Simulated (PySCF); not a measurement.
CH7FGe2: excited-state calculation

System: CH7FGe2, SMILES F[CH]([GeH3])[GeH3].
Method: TDDFT PBE0/def2-SVPD, vertical, gas phase, core orbitals frozen in the response (PySCF 2.14.0).

The geometry comes from this level: GFN2-xTB.

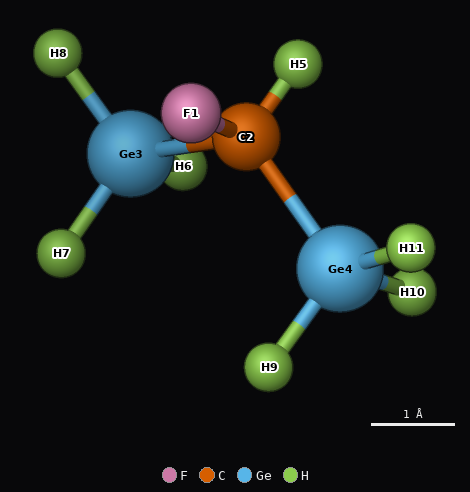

**Figure 1.** The structure as given in the input (ball-and-stick view, seen at a tilt; atoms are numbered from 1 in the order of the input). Sticks mark near contacts.

## Input
```
{"job": {"kind": "uv", "xc": "PBE0", "basis": "def2-SVPD", "nstates": 6, "ntriplets": 2}, "charge": 0, "multiplicity": 1}
F     -0.063928    -1.833037     0.521092
C     -0.093396    -0.702829    -0.304170
Ge     1.690129     0.145914    -0.164942
Ge    -1.631933     0.393714     0.289267
H     -0.259547    -1.082152    -1.317135
H      1.799396     1.276304    -1.137025
H      1.902984     0.668558     1.216713
H      2.741294    -0.874110    -0.463159
H     -1.383021     0.918907     1.663556
H     -1.833831     1.544582    -0.642567
H     -2.862724    -0.453181     0.312407
```

The first line tells a small driver script what to run in PySCF; the rest is the geometry in Å.

Machine: 1 CPU thread, shared host.

Command:
```bash
OMP_NUM_THREADS=1 python <driver script> task.json out
```

## The program's output
```
coarse grid: 42616 points
cycle   1  E = -4294.7876040468  dE = -1.076e+00  |g| = 6.067e-01  |ddm| = 3.537e+00
cycle   2  E = -4294.7494529097  dE =  3.815e-02  |g| = 7.899e-01  |ddm| = 9.288e-01
cycle   3  E = -4294.8312413865  dE = -8.179e-02  |g| = 1.073e-01  |ddm| = 6.088e-01
cycle   4  E = -4294.8329237283  dE = -1.682e-03  |g| = 2.273e-02  |ddm| = 8.288e-02
cycle   5  E = -4294.8329905174  dE = -6.679e-05  |g| = 4.682e-03  |ddm| = 2.196e-02
cycle   6  E = -4294.8329944788  dE = -3.961e-06  |g| = 2.069e-03  |ddm| = 9.072e-03
final grid: 86496 points
cycle   7  E = -4294.8330361923  dE =  1.041e-06  |g| = 2.858e-03  |ddm| = 7.026e-03
cycle   8  E = -4294.8330338958  dE =  2.297e-06  |g| = 4.073e-03  |ddm| = 8.424e-03
cycle   9  E = -4294.8330384606  dE = -4.565e-06  |g| = 2.121e-04  |ddm| = 4.901e-03
cycle  10  E = -4294.8330384672  dE = -6.584e-09  |g| = 2.426e-05  |ddm| = 1.458e-04
cycle  11  E = -4294.8330384673  dE = -1.073e-10  |g| = 6.720e-06  |ddm| = 2.243e-05
```

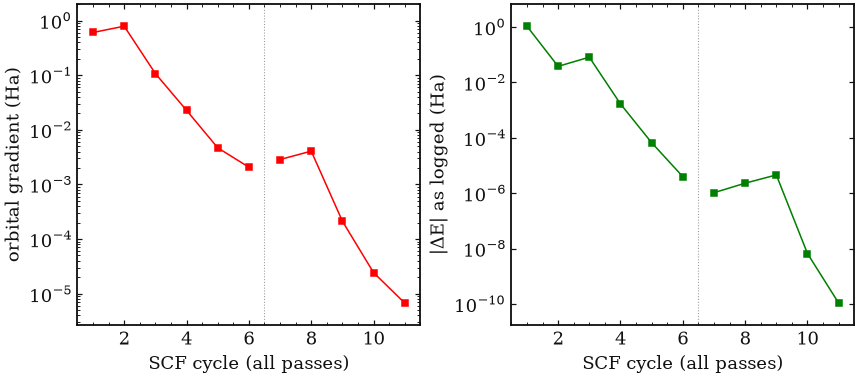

**Figure 2.** Convergence of the self-consistent field: orbital gradient and size of the energy change against the SCF cycle. The dotted line marks the change from a coarse to the final integration grid. The first 6 cycles use a coarse grid, the final grid takes over at cycle 7, and the field converges after 11 cycles in all.

```
converged SCF energy = -4294.8330384673

Static polarisability (au): isotropic 75.495, principal 66.328 69.954 90.203

Singlet excitations
state   eV       nm        f      main configurations
  1   7.0417    176.1   0.08450   H->L 0.73, H->L+1 0.14, H->L+2 0.09
  2   7.2659    170.6   0.01558   H->L+1 0.42, H->L+2 0.28, H->L 0.26
  3   7.5783    163.6   0.30354   H->L+2 0.56, H->L+1 0.40
  4   7.8676    157.6   0.00698   H->L+3 0.84, H-1->L 0.08
  5   7.9104    156.7   0.00793   H-1->L 0.59, H-1->L+1 0.17
  6   7.9126    156.7   0.00142   H->L+4 0.87

Triplet excitations (Tamm-Dancoff, eV): 6.5057 6.8020
```

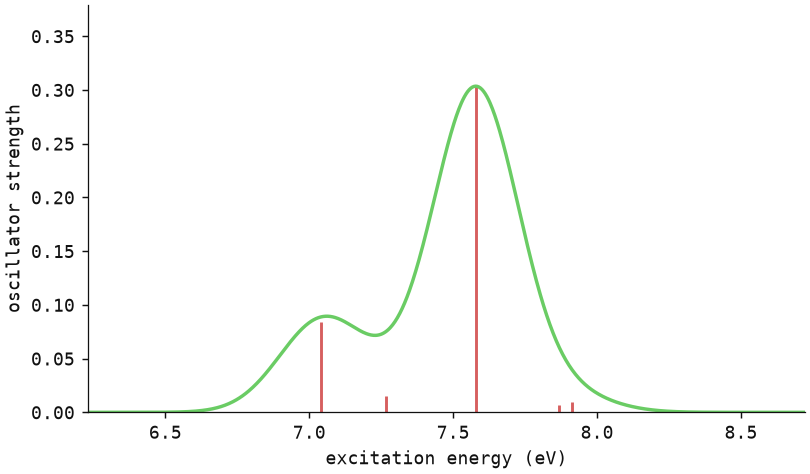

**Figure 3.** Computed excitations as sticks (degenerate states added up, dark ones marked on the axis), with a Gaussian envelope of 0.35 eV full width at half maximum, scaled to the tallest. Of the 6 states the lowest lies at 7.04 eV (f = 0.085); the strongest line is at 7.58 eV, or 164 nm (f = 0.304).

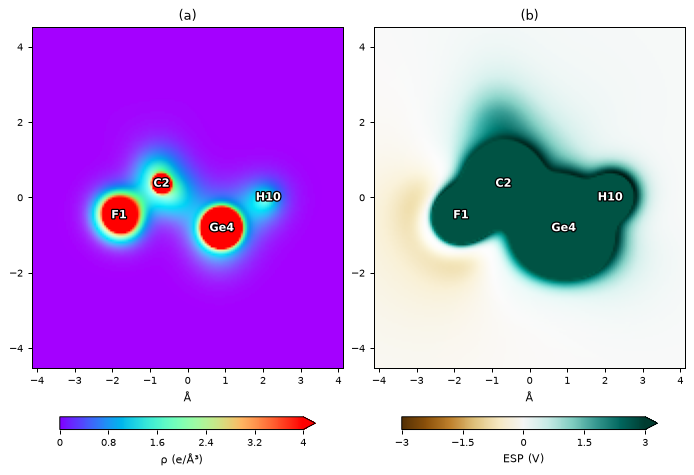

**Figure 4.** (a) total electron density; (b) electrostatic potential on the plane of atoms F1, C2 and Ge4. The section cuts through F, C, Ge and H sites. C–F (1.40 Å): ρ at the midpoint is about 2 e/Å³, with its minimum of 1.5 e/Å³ about 0.5 Å from C. C–Ge (1.98 Å): ρ is about 0.86 e/Å³ halfway. Ge–H (1.49 Å): ρ at the midpoint is about 1.1 e/Å³, with its minimum of 0.96 e/Å³ about 0.9 Å from Ge.

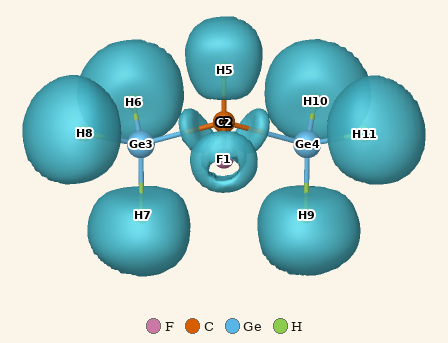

**Figure 5.** Isosurface of the ELF at 0.85 (cyan), seen from the side. Core shells and regions of very low density are left out. C–Ge (1.98 Å): the ELF peaks at about 0.95 in the valence shell of C, 0.7 Å from its nucleus, and is about 0.70 at the midpoint.

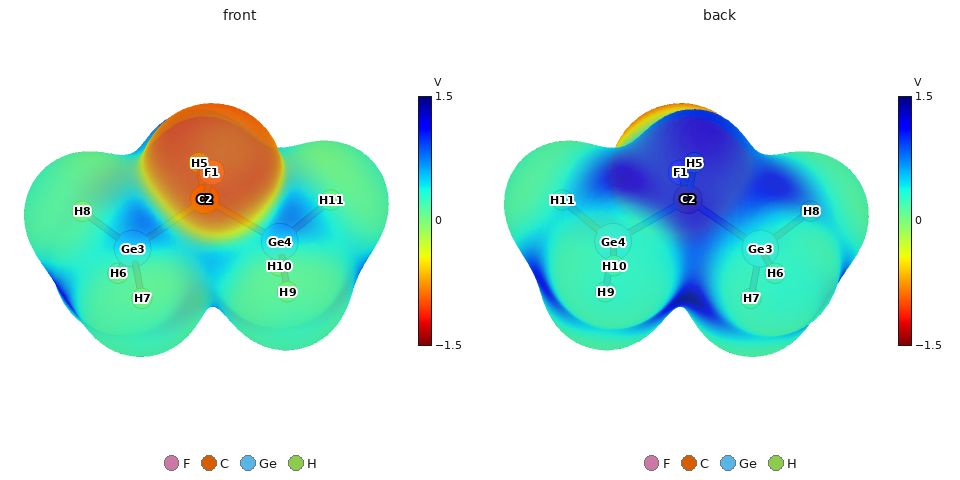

**Figure 6.** The electrostatic potential painted on the density surface at 0.002 e/bohr³, seen at a tilt and from behind; red is negative and blue positive.

## Results in brief

| quantity | value |
| --- | --- |
| outcome | converged |
| total energy | −4294.833038 hartree |
| HOMO | −8.13 eV |
| LUMO | 0.16 eV |
| dipole moment | 1.46 D |
| mean polarisability | 75.50 a.u. |
| lowest singlet excitation | 7.04 eV |
| wall time | 26 s |
| peak memory | 0.72 GiB |

## Notes

Spin–orbit coupling is left out, which matters for the heavy atoms.

Hardware used: one thread of Arm Neoverse V1. The machine was shared with other jobs.
